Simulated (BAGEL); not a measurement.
# One shape, several levels: B2SiH5F (SMILES B[SiH2]BF)

Wanted: a comparison of 4 runs (HF/STO-3G, HF/3-21G, HF/6-31G*, HF/cc-pVDZ) of B2SiH5F. 

Program for the calculation: BAGEL 1.2.2.

16 further runs of the same task are left out: 16 set aside as unsound or not needed.

## 1. The structure to begin with

B2SiH5F has 9 atoms, charge 0, and is taken as a singlet. As SMILES, `B[SiH2]BF`. The Si2–H8 distance was set to 2.216 Å, away from the relaxed value. At this shape a bond of the SMILES string is far longer than usual.

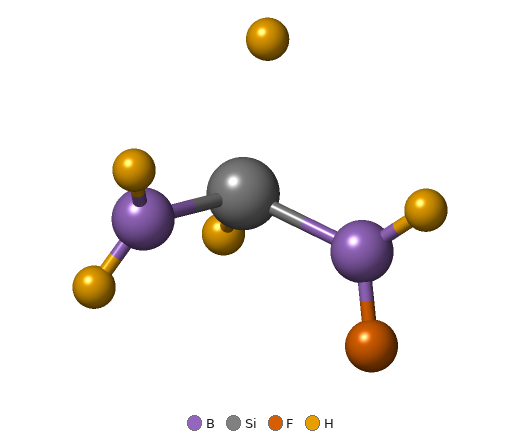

The structure, seen from a chosen angle (boron purple, silicon grey, fluorine orange, hydrogen amber).

## 2. The energy at HF/STO-3G (density fitting with qzvpp-jkfit) (run 1)

input.json

```json
{ "bagel" : [

{
  "title" : "molecule",
  "basis" : "sto-3g",
  "df_basis" : "qzvpp-jkfit",
  "angstrom" : "true",
  "geometry" : [
    { "atom" : "B", "xyz" : [      -1.520032,       1.092980,      -0.420603 ] },
    { "atom" : "Si", "xyz" : [       0.139228,       0.083370,      -0.623543 ] },
    { "atom" : "B", "xyz" : [      -0.335182,      -1.792210,      -0.183873 ] },
    { "atom" : "F", "xyz" : [      -1.046192,      -2.496950,      -1.040583 ] },
    { "atom" : "H", "xyz" : [      -1.888152,       1.457150,       0.629957 ] },
    { "atom" : "H", "xyz" : [      -2.236852,       1.281600,      -1.325413 ] },
    { "atom" : "H", "xyz" : [       0.738128,       0.152420,      -1.973083 ] },
    { "atom" : "H", "xyz" : [       1.807010,       0.763830,       0.667760 ] },
    { "atom" : "H", "xyz" : [      -0.105582,      -2.356830,       0.825757 ] }
  ]
},

{ "title" : "hf" },

{ "title" : "print", "file" : "orbitals.molden", "orbitals" : "true" }

]}
```

Command:

```console
BAGEL_NUM_THREADS=1 BAGEL input.json > input.out
```

Log:

```text
* using 1 threads per process

  ===============================================================
  ===============================================================

  *** Geometry ***

  { "atom" : "B", "xyz" : [     -2.872444,      2.065433,     -0.794824 ] },
  { "atom" : "Si", "xyz" : [      0.263103,      0.157546,     -1.178325 ] },
  { "atom" : "B", "xyz" : [     -0.633402,     -3.386786,     -0.347470 ] },
  { "atom" : "F", "xyz" : [     -1.977016,     -4.718552,     -1.966417 ] },
  { "atom" : "H", "xyz" : [     -3.568090,      2.753614,      1.190446 ] },
  { "atom" : "H", "xyz" : [     -4.227038,      2.421873,     -2.504668 ] },
  { "atom" : "H", "xyz" : [      1.394860,      0.288032,     -3.728586 ] },
  { "atom" : "H", "xyz" : [      3.414754,      1.443430,      1.261884 ] },
  { "atom" : "H", "xyz" : [     -0.199521,     -4.453763,      1.560455 ] },

  Number of auxiliary basis functions:      445

  Since a DF basis is specified, we compute 2- and 3-index integrals:
    o Being stored without compression. Storage requirement is 0.003 GB

  Number of basis functions:       29
  Number of electrons      :       38

    * METHOD: MOLECULE                             0.14

  *** RHF ***

  === Nuclear Repulsion ===
   126.7464486295

      * DIIS with orbital gradients will be used.

  === RHF iteration (sto-3g) ===
      0       -435.05047547          0.01838844           0.02
      1       -435.15658565          0.00572570           0.02
      2       -435.16592412          0.00129902           0.02
      3       -435.16666593          0.00015873           0.02
      4       -435.16667771          0.00005936           0.02
      5       -435.16667944          0.00002042           0.02
      6       -435.16667965          0.00000719           0.02
      7       -435.16667967          0.00000221           0.02
      8       -435.16667967          0.00000056           0.02
      9       -435.16667967          0.00000019           0.02
     10       -435.16667967          0.00000008           0.02
     11       -435.16667967          0.00000003           0.02
     12       -435.16667967          0.00000001           0.02
    * SCF iteration converged.

    * Permanent dipole moment:
           (    0.266916,     0.032072,     0.169837) a.u.

    * METHOD: HF                                   0.29

    * METHOD: PRINT                                0.00

  ===============================================================
```

Run time: 0.6 s. Hardware: 1 thread of Arm Neoverse V2, shared host.

## 3. The energy at HF/3-21G (density fitting with qzvpp-jkfit) (run 2)

job.json

```json
{ "bagel" : [

{
  "title" : "molecule",
  "basis" : "3-21g",
  "df_basis" : "qzvpp-jkfit",
  "angstrom" : "true",
  "geometry" : [
    { "atom" : "B", "xyz" : [   -1.520032,    1.092980,   -0.420603 ] },
    { "atom" : "Si", "xyz" : [    0.139228,    0.083370,   -0.623543 ] },
    { "atom" : "B", "xyz" : [   -0.335182,   -1.792210,   -0.183873 ] },
    { "atom" : "F", "xyz" : [   -1.046192,   -2.496950,   -1.040583 ] },
    { "atom" : "H", "xyz" : [   -1.888152,    1.457150,    0.629957 ] },
    { "atom" : "H", "xyz" : [   -2.236852,    1.281600,   -1.325413 ] },
    { "atom" : "H", "xyz" : [    0.738128,    0.152420,   -1.973083 ] },
    { "atom" : "H", "xyz" : [    1.807010,    0.763830,    0.667760 ] },
    { "atom" : "H", "xyz" : [   -0.105582,   -2.356830,    0.825757 ] }
  ]
},
{ "title" : "hf" },
{ "title" : "print", "file" : "orbitals.molden", "orbitals" : "true" }

]}
```

Command:

```console
BAGEL_NUM_THREADS=1 BAGEL job.json > job.out
```

Log:

```text
* using 1 threads per process

  ===============================================================
  ===============================================================

  *** Geometry ***

  { "atom" : "B", "xyz" : [     -2.872444,      2.065433,     -0.794824 ] },
  { "atom" : "Si", "xyz" : [      0.263103,      0.157546,     -1.178325 ] },
  { "atom" : "B", "xyz" : [     -0.633402,     -3.386786,     -0.347470 ] },
  { "atom" : "F", "xyz" : [     -1.977016,     -4.718552,     -1.966417 ] },
  { "atom" : "H", "xyz" : [     -3.568090,      2.753614,      1.190446 ] },
  { "atom" : "H", "xyz" : [     -4.227038,      2.421873,     -2.504668 ] },
  { "atom" : "H", "xyz" : [      1.394860,      0.288032,     -3.728586 ] },
  { "atom" : "H", "xyz" : [      3.414754,      1.443430,      1.261884 ] },
  { "atom" : "H", "xyz" : [     -0.199521,     -4.453763,      1.560455 ] },

  Number of auxiliary basis functions:      445

  Since a DF basis is specified, we compute 2- and 3-index integrals:
    o Being stored without compression. Storage requirement is 0.009 GB

  Number of basis functions:       50
  Number of electrons      :       38

    * METHOD: MOLECULE                             0.14

  *** RHF ***

  === Nuclear Repulsion ===
   126.7464486295

      * DIIS with orbital gradients will be used.

  === RHF iteration (3-21g) ===
      0       -438.10150132          0.02113000           0.03
      1       -438.18161757          0.01254565           0.03
      2       -438.20663254          0.00188386           0.03
      3       -438.20812247          0.00028649           0.03
      4       -438.20817182          0.00010059           0.03
      5       -438.20817921          0.00002999           0.03
      6       -438.20817987          0.00001169           0.03
      7       -438.20817998          0.00000374           0.03
      8       -438.20817999          0.00000113           0.03
      9       -438.20817999          0.00000044           0.03
     10       -438.20817999          0.00000011           0.03
     11       -438.20817999          0.00000004           0.03
     12       -438.20817999          0.00000002           0.03
     13       -438.20817999          0.00000001           0.03
    * SCF iteration converged.

    * Permanent dipole moment:
           (    0.332049,    -0.112846,     0.018508) a.u.

    * METHOD: HF                                   0.56

    * METHOD: PRINT                                0.00

  ===============================================================
```

Run time: 0.89 s. Hardware: 1 thread of Arm Neoverse V2, shared host.

Run 3 isn't shown in full; the table further down has it.

## 4. The energy at HF/cc-pVDZ (density fitting with qzvpp-jkfit) (run 4)

calc.json

```json
{ "bagel" : [

{
  "title" : "molecule",
  "basis" : "cc-pvdz.json",
  "df_basis" : "qzvpp-jkfit",
  "angstrom" : true,
  "geometry" : [
    { "atom" : "B", "xyz" : [   -1.520032,    1.092980,   -0.420603 ] },
    { "atom" : "Si", "xyz" : [    0.139228,    0.083370,   -0.623543 ] },
    { "atom" : "B", "xyz" : [   -0.335182,   -1.792210,   -0.183873 ] },
    { "atom" : "F", "xyz" : [   -1.046192,   -2.496950,   -1.040583 ] },
    { "atom" : "H", "xyz" : [   -1.888152,    1.457150,    0.629957 ] },
    { "atom" : "H", "xyz" : [   -2.236852,    1.281600,   -1.325413 ] },
    { "atom" : "H", "xyz" : [    0.738128,    0.152420,   -1.973083 ] },
    { "atom" : "H", "xyz" : [    1.807010,    0.763830,    0.667760 ] },
    { "atom" : "H", "xyz" : [   -0.105582,   -2.356830,    0.825757 ] }
  ]
},
{
  "title" : "hf"
},
{
  "title" : "print",
  "file" : "orbitals.molden",
  "orbitals" : true
}

]}
```

The basis set cc-pVDZ is read from a file made from the Basis Set Exchange's data (not shown).

Command:

```console
BAGEL_NUM_THREADS=1 BAGEL calc.json > calc.out
```

Log:

```text
* using 1 threads per process

  ===============================================================
  ===============================================================

  *** Geometry ***

  { "atom" : "B", "xyz" : [     -2.872444,      2.065433,     -0.794824 ] },
  { "atom" : "Si", "xyz" : [      0.263103,      0.157546,     -1.178325 ] },
  { "atom" : "B", "xyz" : [     -0.633402,     -3.386786,     -0.347470 ] },
  { "atom" : "F", "xyz" : [     -1.977016,     -4.718552,     -1.966417 ] },
  { "atom" : "H", "xyz" : [     -3.568090,      2.753614,      1.190446 ] },
  { "atom" : "H", "xyz" : [     -4.227038,      2.421873,     -2.504668 ] },
  { "atom" : "H", "xyz" : [      1.394860,      0.288032,     -3.728586 ] },
  { "atom" : "H", "xyz" : [      3.414754,      1.443430,      1.261884 ] },
  { "atom" : "H", "xyz" : [     -0.199521,     -4.453763,      1.560455 ] },

  Number of auxiliary basis functions:      445

  Since a DF basis is specified, we compute 2- and 3-index integrals:
    o Being stored without compression. Storage requirement is 0.026 GB

  Number of basis functions:       85
  Number of electrons      :       38

    * METHOD: MOLECULE                             0.19

  *** RHF ***

  === Nuclear Repulsion ===
   126.7464486295

      * DIIS with orbital gradients will be used.

  === RHF iteration (cc-pvdz.json) ===
      0       -440.40990664          0.01287580           0.06
      1       -440.52794427          0.00727841           0.06
      2       -440.56580960          0.00177455           0.06
      3       -440.56897066          0.00042767           0.06
      4       -440.56912900          0.00013136           0.06
      5       -440.56915146          0.00002839           0.06
      6       -440.56915254          0.00000717           0.06
      7       -440.56915262          0.00000295           0.06
      8       -440.56915263          0.00000118           0.07
      9       -440.56915264          0.00000034           0.06
     10       -440.56915264          0.00000012           0.06
     11       -440.56915264          0.00000004           0.06
     12       -440.56915264          0.00000001           0.06
     13       -440.56915264          0.00000000           0.06
    * SCF iteration converged.

    * Permanent dipole moment:
           (    0.466659,    -0.061174,     0.109392) a.u.

    * METHOD: HF                                   1.02

    * METHOD: PRINT                                0.01

  ===============================================================
```

It took 1.4 s on 1 thread of Arm Neoverse V2, shared host; peak memory 0.11 GiB.

## 5. The series

| run | level | energy (Eh) | dipole moment (D) | HOMO energy (eV) | LUMO energy (eV) | wall time |
| --- | --- | --- | --- | --- | --- | --- |
| 1 | HF/STO-3G (density fitting with qzvpp-jkfit) | -435.166680 | 0.81 | -7.15 | 5.22 | 0.6 s |
| 2 | HF/3-21G (density fitting with qzvpp-jkfit) | -438.208180 | 0.89 | -10.07 | 0.54 | 0.89 s |
| 3 | HF/6-31G* (density fitting with qzvpp-jkfit, spherical functions) | -440.544050 | 1.30 | -10.08 | 0.65 | 1.2 s |
| 4 | HF/cc-pVDZ (density fitting with qzvpp-jkfit) | -440.569153 | 1.23 | -10.11 | 0.42 | 1.4 s |

## 6. Outcome

| quantity | value |
| --- | --- |
| run 4: total energy | -440.56915 Eh |
| run 4: dipole moment | 1.23 D |
| run 4: HOMO energy | -10.11 eV |
| run 4: LUMO energy | 0.42 eV |
| run 4: HOMO–LUMO gap | 10.53 eV |

In words: The dipole moment (its size) runs from 0.81 D (HF/STO-3G) to 1.30 D (HF/6-31G*). The HOMO–LUMO gap runs from 10.53 eV (HF/cc-pVDZ) to 12.37 eV (HF/STO-3G). In run 1 the basis is minimal, so the values are rough. All runs together took 4.1 s, the longest 1.4 s.
